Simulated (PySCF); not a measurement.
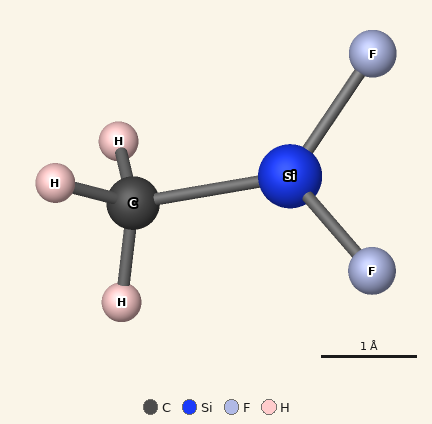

Fig. 1: The input geometry (ball-and-stick view, seen at a tilt). Bond lengths as drawn: C–H 1.10 Å, C–Si 1.84 Å and F–Si 1.56 Å.

## Geometry relaxation, with input and output: CH3F2Si (charge +1)

The run: geometry relaxation of CH3F2Si, charge +1, SMILES C[Si](F)=[F+]. Method and program: PBE0-D3(BJ)/def2-SVP geometry optimisation, gas phase (PySCF 2.14.0).

### The input
```
{"job": {"xc": "PBE0", "basis": "def2-SVP", "d3": "d3bj", "grid": 1, "kind": "geom"}, "charge": 1, "multiplicity": 1}
C      1.082994    -0.040725    -0.053914
Si    -0.686977     0.315375     0.325604
F     -1.605757     1.412231    -0.288221
F     -1.623846    -0.408528     1.336546
H      1.332842    -1.092263     0.141815
H      1.762122     0.566523     0.560297
H      1.322902     0.182993    -1.102180
```

The first line tells a small driver script what to run in PySCF; the rest is the geometry in Å.

Launch command:
```bash
OMP_NUM_THREADS=1 python <driver script> task.json out
```

### Log
```
step   0  E = -528.24017945  max force = 0.013099
step   1  E = -528.24494577  max force = 0.009508
step   2  E = -528.24539873  max force = 0.001828
step   3  E = -528.24544006  max force = 0.000837
step   4  E = -528.24544769  max force = 0.000226
optimisation converged
```

### Trajectory as extended XYZ (Å, eV, eV/Å), 5 frames, from step=0 to step=4
```
7
Properties=species:S:1:pos:R:3:forces:R:3 step=0 energy=-14374.14743
C     1.0830   -0.0407   -0.0539   -0.5034  -0.0235   0.0052
Si   -0.6870    0.3154    0.3256    0.5542  -0.0858  -0.0970
F    -1.6058    1.4122   -0.2882    0.2658   0.5768  -0.6265
F    -1.6239   -0.4085    1.3365    0.2424  -0.6736   0.5130
H     1.3328   -1.0923    0.1418   -0.2290  -0.2195   0.1330
H     1.7621    0.5665    0.5603   -0.0982   0.2869   0.2937
H     1.3229    0.1830   -1.1022   -0.2318   0.1386  -0.2214
7
Properties=species:S:1:pos:R:3:forces:R:3 step=1 energy=-14374.27713
C     1.0432   -0.0369   -0.0515   -0.1102  -0.1193   0.0389
Si   -0.6943    0.3024    0.3409    0.4889   0.0361  -0.2114
F    -1.4547    1.4595   -0.3869   -0.1511  -0.0982   0.1397
F    -1.5245   -0.5019    1.3926   -0.0636   0.0973  -0.0428
H     1.2808   -1.0940    0.1529   -0.0261   0.0104   0.0275
H     1.6931    0.5975    0.5806   -0.0695   0.0352   0.0321
H     1.2408    0.2092   -1.1088   -0.0684   0.0385   0.0160
7
Properties=species:S:1:pos:R:3:forces:R:3 step=2 energy=-14374.28946
C     1.0494   -0.0426   -0.0529   -0.0041   0.0411  -0.0940
Si   -0.6757    0.3162    0.3179    0.0329  -0.0446   0.0295
F    -1.5071    1.4511   -0.3633    0.0284  -0.0076  -0.0095
F    -1.4949   -0.4884    1.3767   -0.0570  -0.0186   0.0536
H     1.2743   -1.1002    0.1620   -0.0354   0.0020   0.0136
H     1.6867    0.5957    0.5879   -0.0071   0.0217   0.0046
H     1.2517    0.2040   -1.1086    0.0422   0.0060   0.0023
7
Properties=species:S:1:pos:R:3:forces:R:3 step=3 energy=-14374.29058
C     1.0487   -0.0396   -0.0573    0.0058   0.0017  -0.0430
Si   -0.6758    0.3081    0.3227    0.0098  -0.0145   0.0116
F    -1.5004    1.4446   -0.3636   -0.0128  -0.0020  -0.0004
F    -1.4971   -0.4914    1.3852   -0.0150   0.0047   0.0121
H     1.2741   -1.0965    0.1594    0.0044   0.0010   0.0055
H     1.6815    0.6016    0.5855   -0.0019   0.0068   0.0068
H     1.2536    0.2089   -1.1122    0.0097   0.0023   0.0074
7
Properties=species:S:1:pos:R:3:forces:R:3 step=4 energy=-14374.29079
C     1.0492   -0.0371   -0.0611   -0.0023  -0.0039  -0.0069
Si   -0.6764    0.3031    0.3244    0.0035  -0.0051   0.0034
F    -1.5062    1.4367   -0.3607   -0.0116  -0.0011  -0.0034
F    -1.4947   -0.4938    1.3917    0.0061   0.0037   0.0003
H     1.2789   -1.0930    0.1567    0.0100   0.0031   0.0002
H     1.6780    0.6066    0.5837   -0.0016   0.0013   0.0045
H     1.2555    0.2134   -1.1150   -0.0040   0.0020   0.0018
```

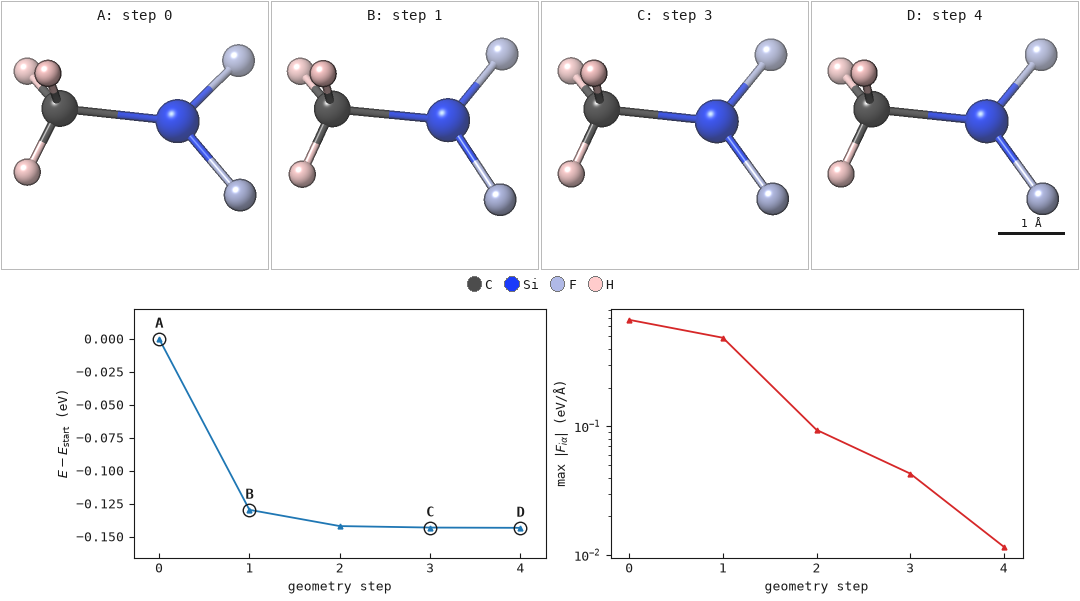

Fig. 2: Frames of the relaxation (ball-and-stick view, seen at a tilt) above the curves, on which the letters mark them (steps are counted from 0).

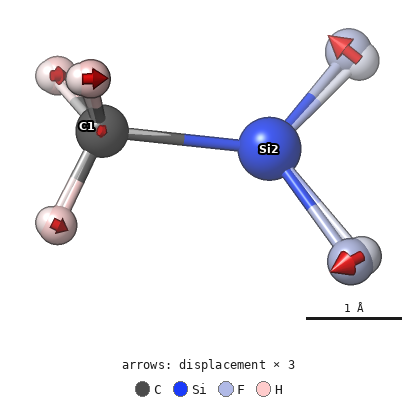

Fig. 3: Start (faint) and end (solid) with the displacements as red arrows, magnified 3 times (ball-and-stick view, seen at a tilt). The two geometries are laid on each other by the best rigid fit. Over 4 geometry steps the energy falls by 0.143 eV. Largest force component: 0.67 eV/Å at the start, 0.012 eV/Å at the end. The largest moves after the best rigid fit, 0.14 Å, are those of F3 and F4. Largest moves by element: F 0.14 Å, H 0.09 Å, C 0.03 Å, Si 0.01 Å. Among the contacts that change: C1–Si2 1.845 → 1.801 Å, C1–H6 1.099 → 1.107 Å, Si2–F3 1.557 → 1.563 Å. Among the angles that change: F3–Si2–F4 103.2° → 113.0°, C1–Si2–F4 128.4° → 123.5°, C1–Si2–F3 128.4° → 123.5°. (Atoms are counted from 1 in the order of the input.)

### Results in brief

| quantity | value |
| --- | --- |
| outcome | converged |
| total energy | −528.245448 hartree |
| point group | Cs |
| hardware | 1 CPU thread, shared host |
| wall time | 11 s |
| peak memory | 0.36 GiB |

Hardware: one thread of Arm Neoverse N1. The machine was shared with other jobs.
